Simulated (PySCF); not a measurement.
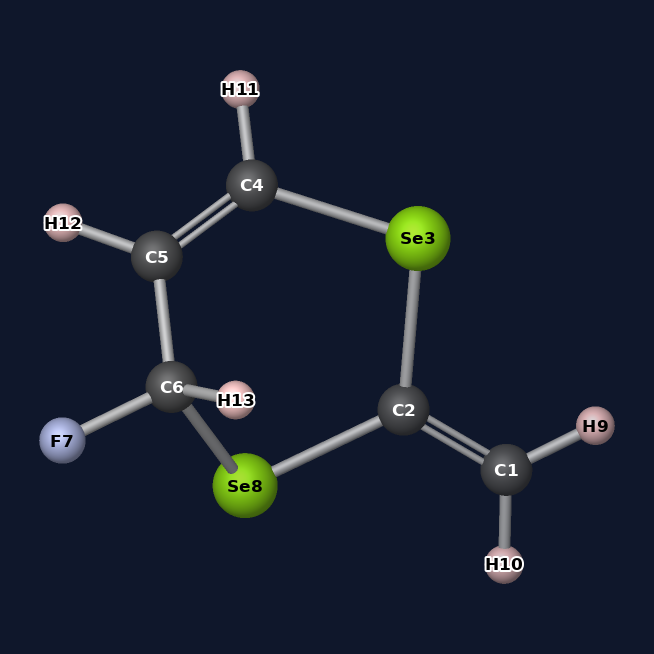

Computed geometry: GFN2-xTB optimisation. No frequency run is at hand to confirm it as a minimum. Method: B3LYP/pcJ-1 (pcSseg-1 on Se) indirect spin-spin coupling, non-relativistic, gas phase (PySCF 2.14.0). Isotopes: 13C, 19F, 1H.

Give the spin–spin coupling constants of these pairs, with the number of bonds between them: C6/F7, C5/F7, F7/H13, C2/F7, C4/F7, F7/H12.

```tsv
pair	bonds apart	J (Hz)
C6, F7	1	−285.9
C5, F7	2	26.4
F7, H13	2	53.3
C2, F7	3	8.3
C4, F7	3	10.7
F7, H12	3	23.3
```

Density functionals are unreliable for couplings to fluorine, so those rows may be far off.

The geometry is semi-empirical. Around Se such bond lengths and angles can be off by a tenth of an ångström or more and by several degrees, and values that hang on the shape move with them.

The PySCF run behind this (13 atoms in its input) took 3.5 min (wall time) on one thread (processor not recorded).
